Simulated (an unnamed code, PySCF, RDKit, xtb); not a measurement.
# C2H9N2Ta: ranking a sample of isomers

A sample of isomers of C2H9N2Ta is drawn. Aim: find which of them has the lowest free energy at 298.15 K, then its properties. The sample is small against all isomers, and the most stable one of this formula need not be in it. One structure proposed beforehand is put among the starts (marked given), to see whether the search confirms or beats it.

Plan: many cheap relaxations first (GFN2-xTB), then density-functional screening, relaxation at PBE0-D4/def2-SVP, vibrations (at GFN2-xTB) and a final energy. The numbers are computed, not measured.

1 further run of the same task is left out (set aside as unsound or not needed).

## Step 1: Possible bonding patterns

Isomers were drawn by moving bonds and hydrogen atoms under normal valences; this is a sample, not all of them. O–O, O–halogen and N–halogen bonds and N–N–N chains are not drawn. That gives 1 candidate.

| label | SMILES | spin |
| --- | --- | --- |
| c578 | [CH3][Ta]([CH3])(=[NH])[NH2] | singlet |

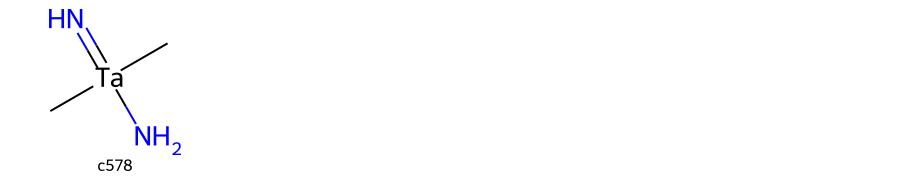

Structural formulas of the candidates.

Candidates are built by distance geometry, with a force field where one applies, in up to four conformers (letters a to d). 6 more come from a given structure, shaken or with two atoms exchanged.

## Step 2: Search with GFN2-xTB

All 8 starts are relaxed the same way. One of them, c578a (given structure), in full:

Input file start.xyz:

```xyz
14
c578a
C     -1.901800    -0.316000    -0.537600
C      1.195700    -1.185400     1.087200
N     -0.035900     2.021500     1.309500
N      1.210000     1.121800    -1.732500
Ta     0.092100     0.479800     0.067700
H     -2.732100     0.295900     0.011300
H     -2.064000    -0.104800    -1.633600
H     -1.988600    -1.337600    -0.331800
H      1.410100    -0.895100     2.203100
H      2.203100    -1.342400     0.614200
H      0.621200    -2.120400     1.076500
H     -0.590100     1.891800     2.221100
H      1.992500     0.530700    -1.805700
H      0.574800     0.930900    -2.520600
```

Command:

```sh
xtb start.xyz --gfn 2 --opt
```

Output, shortened:

```text
* xtb version 6.7.1
[...]
          :  # basis functions                  35          :
[...]
          :  # electrons                        32          :
[...]
          :  Hamiltonian                  GFN2-xTB          :
[...]
          :  net charge                          0          :
          :  unpaired electrons                  0          :
[...]
   *** convergence criteria satisfied after 19 iterations ***
[...]
   *** GEOMETRY OPTIMIZATION CONVERGED AFTER 87 ITERATIONS ***
[...]
   *** convergence criteria satisfied after 3 iterations ***
[...]
         ::                     SUMMARY                     ::
         :::::::::::::::::::::::::::::::::::::::::::::::::::::
         :: total energy             -16.524879934591 Eh    ::
         :: gradient norm              0.000978026275 Eh/a0 ::
         :: HOMO-LUMO gap              2.316627506769 eV    ::
         ::.................................................::
         :: SCC energy               -16.717758882562 Eh    ::
         :: -> isotropic ES            0.045544378421 Eh    ::
         :: -> anisotropic ES          0.006750542940 Eh    ::
         :: -> anisotropic XC          0.004017247277 Eh    ::
         :: -> dispersion             -0.007397902051 Eh    ::
         :: repulsion energy           0.192878947971 Eh    ::
         :: add. restraining           0.000000000000 Eh    ::
         :: total charge              -0.000000000000 e     ::
         :::::::::::::::::::::::::::::::::::::::::::::::::::::
[...]
        16        2.0000           -0.3636918              -9.8966 (HOMO)
        17                         -0.2785573              -7.5799 (LUMO)
[...]
     #   Z          covCN         q      C6AA      α(0)
     1   6          3.577    -0.197    25.270     7.303
     2   6          3.577    -0.197    25.268     7.303
     3   7          1.631    -0.432    31.903     8.324
     4   7          2.489    -0.462    32.225     8.430
     5  73          3.162     0.589   292.310    35.932
     6   1          0.925     0.042     2.428     2.437
     7   1          0.925     0.023     2.688     2.564
     8   1          0.925     0.039     2.468     2.457
     9   1          0.925     0.039     2.459     2.452
    10   1          0.924     0.023     2.690     2.565
    11   1          0.925     0.041     2.438     2.442
    12   1          0.861     0.193     1.145     1.676
    13   1          0.867     0.146     1.424     1.869
    14   1          0.862     0.154     1.372     1.835
[...]
     #   Z sym  total        # sym  WBO       # sym  WBO       # sym  WBO
 ---------------------------------------------------------------------------
     1   6      3.952 --     6      0.962     7      0.957     8      0.957
                             5      0.883
     2   6      3.952 --     9      0.962    11      0.958    10      0.956
                             5      0.883
     3   7      3.383 --     5      2.303    12      0.891
     4   7      3.172 --     5      1.106    14      0.938    13      0.934
     5  73      5.546 --     3      2.303     4      1.106     1      0.883
                             2      0.883
     6   1      0.998 --     1      0.962
     7   1      0.999 --     1      0.957
     8   1      0.998 --     1      0.957
     9   1      0.998 --     2      0.962
    10   1      0.999 --     2      0.956
[...]
molecular dipole:
                 x           y           z       tot (Debye)
 q only:        0.100       0.047      -0.163
   full:        0.468      -0.834      -1.245       3.990
molecular quadrupole (traceless):
[...]
          | TOTAL ENERGY              -16.524879934591 Eh   |
          | GRADIENT NORM               0.000978026275 Eh/α |
          | HOMO-LUMO GAP               2.316627506769 eV   |
           -------------------------------------------------
[...]
```

## Step 3: What the search left

8 of the 8 relaxations converged; 3 ended on a minimum already found. 5 distinct structures remain:

| label | start | SMILES after | spin | energy (kcal/mol) | note |
| --- | --- | --- | --- | --- | --- |
| c114 | altered | [CH3][N]1([CH3])[NH][TaH2]1 ‡ | triplet | 0.0 |  |
| c578a | given | [CH3][Ta]([CH3])(=[NH])[NH2] | singlet | 18.4 |  |
| c216 | altered | [CH2][Ta]([CH3])[NH].[NH3] ‡ | singlet | 55.8 | loosely bound |
| c289 | altered | [CH3][Ta]([CH3])(=[NH])[NH2] | triplet | 59.3 |  |
| c522 | altered | [CH][Ta]([CH3])[NH2].[NH3] ‡ | singlet | 79.8 | loosely bound |

‡ marks the bonded skeleton alone, with all bonds drawn single: no Lewis structure was assigned that passes a check against the bond lengths.

GFN2-xTB has no spin polarisation, so it can't rank spin states and is rough for open shells.

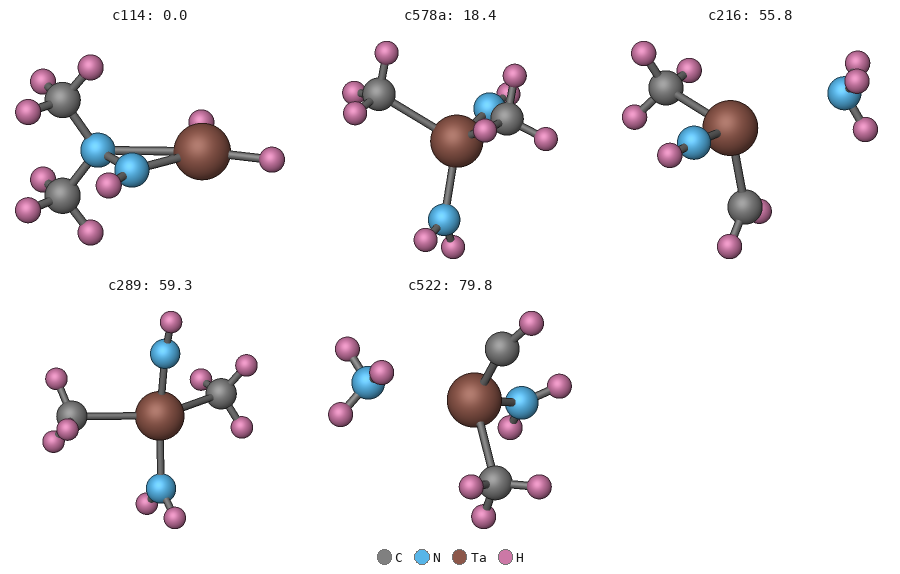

The 5 lowest minima that did not fall apart, with their GFN2-xTB energies in kcal/mol.

## Step 4: Second filter: single points

A choice of the minima (the low ones first, few conformers of a pattern, up to a cap) and the lowest that fell apart get a single point at r2SCAN-D4/def2-SVP on the tight-binding geometry. The lowest singlets are also tried as triplets at the same geometry (label ending in t). The first, c578a:

Input file input.yaml:

```yaml
crystal:
  periodic: [false, false, false]
  atoms:
    - {symbol: C, position_ang: [-1.892786, -0.461284, -0.590168]}
    - {symbol: C, position_ang: [1.207547, -1.233210, 1.078109]}
    - {symbol: N, position_ang: [-0.344121, 1.588160, 1.362000]}
    - {symbol: N, position_ang: [1.113575, 1.173615, -1.512120]}
    - {symbol: Ta, position_ang: [0.093854, 0.463922, 0.038944]}
    - {symbol: H, position_ang: [-2.642538, 0.270929, -0.890087]}
    - {symbol: H, position_ang: [-1.720575, -1.124464, -1.443686]}
    - {symbol: H, position_ang: [-2.328022, -1.060263, 0.213026]}
    - {symbol: H, position_ang: [2.200877, -0.944554, 1.423869]}
    - {symbol: H, position_ang: [1.332010, -2.055859, 0.365439]}
    - {symbol: H, position_ang: [0.663538, -1.622059, 1.941150]}
    - {symbol: H, position_ang: [-0.541904, 2.301867, 2.052858]}
    - {symbol: H, position_ang: [1.383844, 0.571510, -2.286740]}
    - {symbol: H, position_ang: [1.461703, 2.102390, -1.723793]}
basis:
  gaussian: {orbitals: def2-SVP}
hamiltonian: {xc: r2scan, dispersion: d4}
scf: {lower_state_search: "off"}
output: {orbitals: {seedname: orbitals}}
```

Command:

```sh
dft run input.yaml --threads 2 --pin off --max-ram 6090MiB --events-out events.jsonl --progress --plain --runs-dir runs
```

Output, shortened:

```text
Warning: RAYON_NUM_THREADS=2 ignored (pool sized by the plan → 2); use --threads N
Functional definition: r2SCAN
  name "r2SCAN"
[...]
1486 factors; their error is unknown
[...]
mean field -6747.72126720 eV, -247.9741827997 hartree, gradient 1.4e-6 eV, S^2 0.000000; 0 other end points of the search recorded, 0 dependent functions left out
reference -6747.72128748 eV, -247.9741835451 hartree; 24, 24 occupied and 109, 109 virtual orbitals, 1486 factors
Total energy: -6747.79433843 eV, -247.9768681180 hartree
Checks for a lower state left out: stability, starts, cluster_reference, orbital_swaps, neighbouring_geometries, increment
```

Wall time 4.2 s (2 threads of Arm Neoverse V2, shared host); peak memory 0.16 GiB.

Relative energies in kcal/mol, each column from its lowest structure that stays in one piece:

| label | SMILES | spin | GFN2-xTB | r2SCAN-D4/def2-SVP |
| --- | --- | --- | --- | --- |
| c578a | [CH3][Ta]([CH3])(=[NH])[NH2] | singlet | 18.4 | 0.0 |
| c216 | [CH2][Ta]([CH3])[NH].[NH3] ‡ | singlet | 55.8 | 53.7 |
| c289 | [CH3][Ta]([CH3])(=[NH])[NH2] | triplet | 59.3 | 88.2 |
| c216t | [CH2][Ta]([CH3])[NH].[NH3] ‡ | triplet | – | 97.7 |
| c114 | [CH3][N]1([CH3])[NH][TaH2]1 ‡ | triplet | 0.0 | 111.9 |

‡ marks the bonded skeleton alone, with all bonds drawn single: no Lewis structure was assigned that passes a check against the bond lengths.

## Step 5: Relaxing the best candidates

3 candidates are relaxed at PBE0-D4/def2-SVP (chosen among the lowest in one piece, with other spins of them). The first, c578a:

input.yaml: that of step 4 with these lines changed.

```diff
@@ -6,3 +6,3 @@
     - {symbol: N, position_ang: [-0.344121, 1.588160, 1.362000]}
-    - {symbol: N, position_ang: [1.113575, 1.173615, -1.512120]}
+    - {symbol: "N", position_ang: [1.113575, 1.173615, -1.512120]}
     - {symbol: Ta, position_ang: [0.093854, 0.463922, 0.038944]}
@@ -18,5 +18,10 @@
 basis:
-  gaussian: {orbitals: def2-SVP}
-hamiltonian: {xc: r2scan, dispersion: d4}
-scf: {lower_state_search: "off"}
-output: {orbitals: {seedname: orbitals}}
+  gaussian:
+    orbitals: def2-SVP
+hamiltonian:
+  xc: {name: PBE0}
+  dispersion: d4
+scf:
+  lower_state_search: off
+relax:
+  f_tol: 0.006
```

Command:

```sh
dft run input.yaml --threads 2 --pin off --max-ram 6090MiB --events-out events.jsonl --progress --plain --runs-dir runs
```

Output, shortened:

```text
Warning: RAYON_NUM_THREADS=2 ignored (pool sized by the plan → 2); use --threads N
[...]
Functional definition: PBE0
  name "PBE0"
[...]
1486 factors; integrals over basis functions are off by at most 3.0e-4 eV
[...]
mean field -6743.36934168 eV, -247.8142524868 hartree, gradient 2.8e-6 eV, S^2 0.000000; 0 other end points of the search recorded, 0 dependent functions left out
[...]
reference -6743.36938854 eV, -247.8142542088 hartree; 24, 24 occupied and 109, 109 virtual orbitals, 1486 factors
relax step   1: F+E_penalty+E_count = -6743.60559633 eV  Δ(F+E_penalty+E_count) = +0.000e0 eV  max|allowed force component| = 1.648e0 eV/Å  Δτ_max = 0.0000 Å  (18 SCF iters, accepted)
[...]
relax step   3: F+E_penalty+E_count = -6743.88962906 eV  Δ(F+E_penalty+E_count) = -1.247e-1 eV  max|allowed force component| = 4.286e-1 eV/Å  Δτ_max = 0.0781 Å  (25 SCF iters, accepted)
[...]
Atom 5 at    -2.556813     0.309287    -0.962222 Å, force    -0.000054     0.000271     0.000068 eV/Å
Atom 6 at    -1.731512    -1.216474    -1.379478 Å, force    -0.000034    -0.000065     0.000405 eV/Å
Atom 7 at    -2.363836    -0.954207     0.270233 Å, force     0.000058     0.000038    -0.000223 eV/Å
Atom 8 at     2.128120    -0.867155     1.509907 Å, force     0.000045    -0.000127     0.000128 eV/Å
Atom 9 at     1.478178    -2.024258     0.317437 Å, force    -0.000004     0.000126    -0.000001 eV/Å
Atom 10 at     0.590478    -1.694566     1.831847 Å, force     0.000003    -0.000109     0.000028 eV/Å
Atom 11 at    -0.446672     2.310727     1.946811 Å, force     0.000114    -0.000068    -0.000311 eV/Å
Atom 12 at     1.344132     0.601402    -2.258088 Å, force     0.000201     0.000275    -0.000206 eV/Å
Atom 13 at     1.356983     2.109140    -1.561945 Å, force    -0.000266     0.000246    -0.000364 eV/Å
Dipole moment:     0.171299     0.007402    -0.320606 e Å
Checks for a lower state left out: stability, starts, cluster_reference, orbital_swaps, neighbouring_geometries, increment
```

Run time: 45 s. Hardware: 2 threads of Arm Neoverse V2, shared host; peak memory 0.32 GiB.

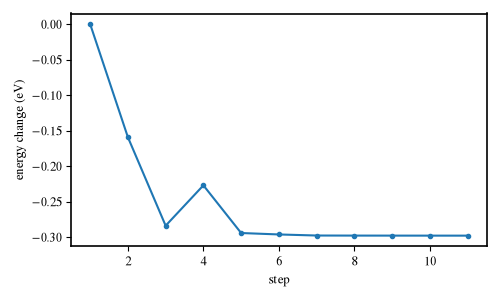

Energy along the run, all evaluated steps.

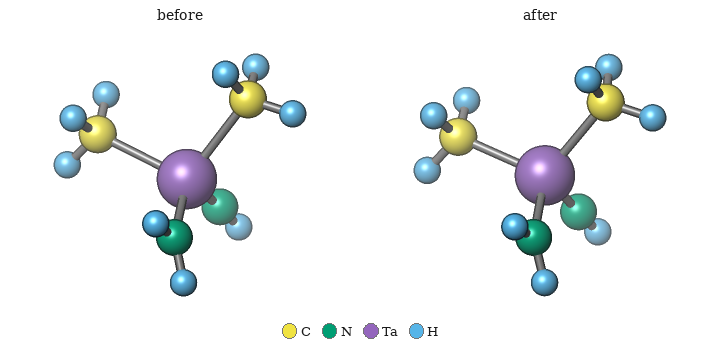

Before and after, at one scale.

After the run. Bond lengths: C1–Ta5 2.173 Å, C2–Ta5 2.173 Å, N3–Ta5 1.766 Å, N4–Ta5 1.981 Å, C1–H6 1.102 Å, C1–H7 1.107 Å, C1–H8 1.106 Å, C2–H9 1.102 Å, C2–H10 1.107 Å, C2–H11 1.106 Å, N3–H12 1.012 Å, N4–H13 1.020 Å, N4–H14 1.015 Å. Some angles: C1–Ta5–C2 109.5°, C1–Ta5–N3 107.8°, C1–Ta5–N4 111.8°, C2–Ta5–N3 107.8°, C2–Ta5–N4 111.7°, N3–Ta5–N4 108.0°, Ta5–C1–H6 113.7°, Ta5–C1–H7 111.0°, Ta5–C1–H8 109.6°, Ta5–C2–H9 113.6°.

## Step 6: After refinement

| label | spin | r2SCAN-D4/def2-SVP (kcal/mol) | PBE0-D4/def2-SVP, relaxed (kcal/mol) | time | note |
| --- | --- | --- | --- | --- | --- |
| c578a | singlet | 0.0 | 0.0 | 45 s |  |
| c216 | singlet | 53.7 | 41.3 | 86 s | rearranged to [CH2][Ta]([CH3])([NH])[NH3] ‡ |
| c289 | triplet | 88.2 | 72.8 | 5.8 min |  |

‡ marks the bonded skeleton alone, with all bonds drawn single: no Lewis structure was assigned that passes a check against the bond lengths.

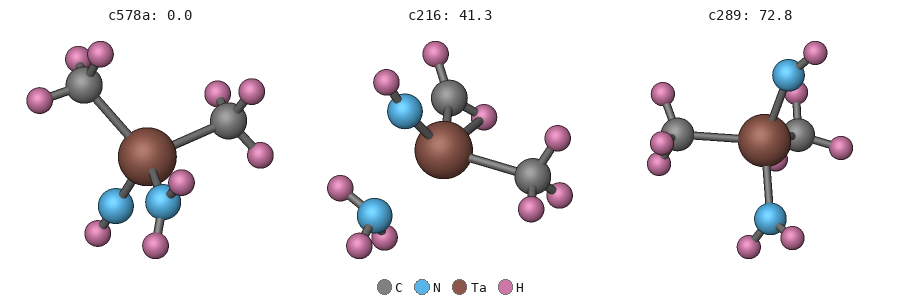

The relaxed structures, with energies at PBE0-D4/def2-SVP in kcal/mol.

## Step 7: Harmonic analysis of the finalists

The lowest few in one piece go on as finalists. In this search the thermal terms come from GFN2-xTB at its own nearest minimum. The first, c578a:

Input file start.xyz:

```xyz
14
c578a
C     -1.863451    -0.459304    -0.582845
C      1.200911    -1.229043     1.035820
N     -0.257111     1.601721     1.250214
N      1.053460     1.146908    -1.447277
Ta     0.054134     0.336520     0.058386
H     -2.556813     0.309287    -0.962222
H     -1.731512    -1.216474    -1.379478
H     -2.363836    -0.954207     0.270233
H      2.128120    -0.867155     1.509907
H      1.478178    -2.024258     0.317437
H      0.590478    -1.694566     1.831847
H     -0.446672     2.310727     1.946811
H      1.344132     0.601402    -2.258088
H      1.356983     2.109140    -1.561945
```

Command:

```sh
xtb start.xyz --gfn 2 --ohess tight
```

Output, shortened:

```text
* xtb version 6.7.1
[...]
          :  # basis functions                  35          :
[...]
          :  # electrons                        32          :
[...]
          :  Hamiltonian                  GFN2-xTB          :
[...]
          :  net charge                          0          :
          :  unpaired electrons                  0          :
[...]
   *** convergence criteria satisfied after 15 iterations ***
[...]
   *** GEOMETRY OPTIMIZATION CONVERGED AFTER 10 ITERATIONS ***
[...]
   *** convergence criteria satisfied after 3 iterations ***
[...]
         ::                     SUMMARY                     ::
         :::::::::::::::::::::::::::::::::::::::::::::::::::::
         :: total energy             -16.524890796769 Eh    ::
         :: gradient norm              0.000497515789 Eh/a0 ::
         :: HOMO-LUMO gap              2.324074715322 eV    ::
         ::.................................................::
         :: SCC energy               -16.718034464241 Eh    ::
         :: -> isotropic ES            0.045502737133 Eh    ::
         :: -> anisotropic ES          0.006773280128 Eh    ::
         :: -> anisotropic XC          0.003970118156 Eh    ::
         :: -> dispersion             -0.007397417499 Eh    ::
         :: repulsion energy           0.193143667472 Eh    ::
         :: add. restraining           0.000000000000 Eh    ::
         :: total charge               0.000000000000 e     ::
         :::::::::::::::::::::::::::::::::::::::::::::::::::::
[...]
        16        2.0000           -0.3637889              -9.8992 (HOMO)
        17                         -0.2783808              -7.5751 (LUMO)
[...]
molecular dipole:
                 x           y           z       tot (Debye)
 q only:        0.099       0.051      -0.165
   full:        0.446      -0.838      -1.251       3.992
molecular quadrupole (traceless):
[...]
          | TOTAL ENERGY              -16.524890796766 Eh   |
          | TOTAL ENTHALPY            -16.408838135484 Eh   |
          | TOTAL FREE ENERGY         -16.458118655381 Eh   |
          | GRADIENT NORM               0.000497560802 Eh/α |
[...]
```

## Step 8: Thermal terms of the finalists

As xtb prints them, at 298.15 K, with its own treatment of low modes:

| label | SMILES | spin | lowest mode (cm⁻¹) | zero-point (kcal/mol) | G − E (kcal/mol) |
| --- | --- | --- | --- | --- | --- |
| c578a | [CH3][Ta]([CH3])(=[NH])[NH2] | singlet | 39 | 65.3 | 41.9 |
| c216 | [CH2][Ta]([CH3])([NH])[NH3] ‡ | singlet | 21 | 65.5 | 41.7 |
| c289 | [CH3][Ta]([CH3])(=[NH])[NH2] | triplet | 48 | 64.8 | 41.0 |

‡ marks the bonded skeleton alone, with all bonds drawn single: no Lewis structure was assigned that passes a check against the bond lengths.

## Step 9: Last filter: a higher level

Single points at CCSD(T)/def2-SVP + MP2/def2-TZVPP - MP2/def2-SVP on the refined geometries decide the order.

c578a, CCSD(T)/def2-SVP:

Input file input.yaml:

```yaml
crystal:
  periodic: [false, false, false]
  atoms:
    - {symbol: C, position_ang: [-1.863451, -0.459304, -0.582845]}
    - {symbol: C, position_ang: [1.200911, -1.229043, 1.035820]}
    - {symbol: N, position_ang: [-0.257111, 1.601721, 1.250214]}
    - {symbol: "N", position_ang: [1.053460, 1.146908, -1.447277]}
    - {symbol: Ta, position_ang: [0.054134, 0.336520, 0.058386]}
    - {symbol: H, position_ang: [-2.556813, 0.309287, -0.962222]}
    - {symbol: H, position_ang: [-1.731512, -1.216474, -1.379478]}
    - {symbol: H, position_ang: [-2.363836, -0.954207, 0.270233]}
    - {symbol: H, position_ang: [2.128120, -0.867155, 1.509907]}
    - {symbol: H, position_ang: [1.478178, -2.024258, 0.317437]}
    - {symbol: H, position_ang: [0.590478, -1.694566, 1.831847]}
    - {symbol: H, position_ang: [-0.446672, 2.310727, 1.946811]}
    - {symbol: H, position_ang: [1.344132, 0.601402, -2.258088]}
    - {symbol: H, position_ang: [1.356983, 2.109140, -1.561945]}
basis:
  gaussian: {orbitals: def2-SVP}
correlation: {method: ccsd_t, frozen_orbitals: {Ta: 0, C: 1, H: 0, "N": 1}}
```

Command:

```sh
dft run input.yaml --threads 2 --pin off --max-ram 6090MiB --events-out events.jsonl --progress --plain --runs-dir runs
```

Output, shortened:

```text
Warning: RAYON_NUM_THREADS=2 ignored (pool sized by the plan → 2); use --threads N
Functional definition: HF
  name "HF"
[...]
1367 factors; integrals over basis functions are off by at most 1.2e-3 eV
[...]
mean field -6698.19284054 eV, -246.1540466916 hartree, gradient 2.3e-6 eV, S^2 0.000000; 0 other end points of the search recorded, 0 dependent functions left out
4 core orbitals not correlated: weight in the atoms' cores, before any rotation towards them, 1.000 or more for the frozen orbitals, at most 0.000 for the correlated occupied ones
reference -6698.19284054 eV, -246.1540466916 hartree; 20, 20 occupied and 109, 109 virtual orbitals, 1367 factors
second order -25.75288145 eV of doubles, -0.00000000 eV of singles
cycle   1  -25.34488719 eV  change    4.1e-1 eV  update   1.9e-1
[...]
cycle  11  -26.45991110 eV  change    1.8e-5 eV  update   1.9e-5
perturbative correction -1.06574676 eV, -0.0391654709 hartree
Total energy: -6725.71849840 eV, -247.1655959605 hartree
```

Run time: 56 s. Hardware: 2 threads of Arm Neoverse V2, shared host; peak memory 1.1 GiB.

## Step 10: c578a at MP2/def2-TZVPP

input.yaml: that of step 9 with these lines changed.

```diff
@@ -1 +1,3 @@
+basis:
+  gaussian: {orbitals: def2-TZVPP}
 crystal:
@@ -5,3 +7,3 @@
     - {symbol: C, position_ang: [1.200911, -1.229043, 1.035820]}
-    - {symbol: N, position_ang: [-0.257111, 1.601721, 1.250214]}
+    - {symbol: "N", position_ang: [-0.257111, 1.601721, 1.250214]}
     - {symbol: "N", position_ang: [1.053460, 1.146908, -1.447277]}
@@ -17,4 +19,3 @@
     - {symbol: H, position_ang: [1.356983, 2.109140, -1.561945]}
-basis:
-  gaussian: {orbitals: def2-SVP}
-correlation: {method: ccsd_t, frozen_orbitals: {Ta: 0, C: 1, H: 0, "N": 1}}
+correlation: {method: mp2, frozen_orbitals: {Ta: 0, C: 1, H: 0, "N": 1}}
+magnetization: {spin_polarized: false}
```

Command:

```sh
dft run input.yaml --threads 2 --pin off --max-ram 6090MiB --events-out events.jsonl --progress --plain --runs-dir runs
```

Output:

```text
Warning: RAYON_NUM_THREADS=2 ignored (pool sized by the plan → 2); use --threads N
[... 2 set-up lines as earlier in the session ...]
  exchange = exact_x
  correlation = 0
1809 factors; integrals over basis functions are off by at most 8.8e-4 eV
mean field evaluation 1: about -6695.5382 eV, gradient 6.7e1 eV
mean field evaluation 2: about -6695.6844 eV, gradient 6.7e1 eV
mean field evaluation 4: about -6704.6255 eV, gradient 1.1e1 eV
mean field evaluation 8: about -6704.9743 eV, gradient 8.5e-1 eV
mean field -6704.97692703 eV, -246.4033572719 hartree, gradient 6.0e-6 eV, S^2 0.000000; 0 other end points of the search recorded, 0 dependent functions left out
4 core orbitals not correlated: weight in the atoms' cores, before any rotation towards them, 1.000 or more for the frozen orbitals, at most 0.000 for the correlated occupied ones
reference -6704.97692703 eV, -246.4033572719 hartree; 20, 20 occupied and 282, 282 virtual orbitals, 1809 factors
second order -33.01155361 eV of doubles, -0.00000000 eV of singles
Total energy: -6737.98848064 eV, -247.6165094910 hartree
```

Wall time 11 s (2 threads of Arm Neoverse V2, shared host); peak memory 0.88 GiB.

(Part 1 of 2 ends here.)
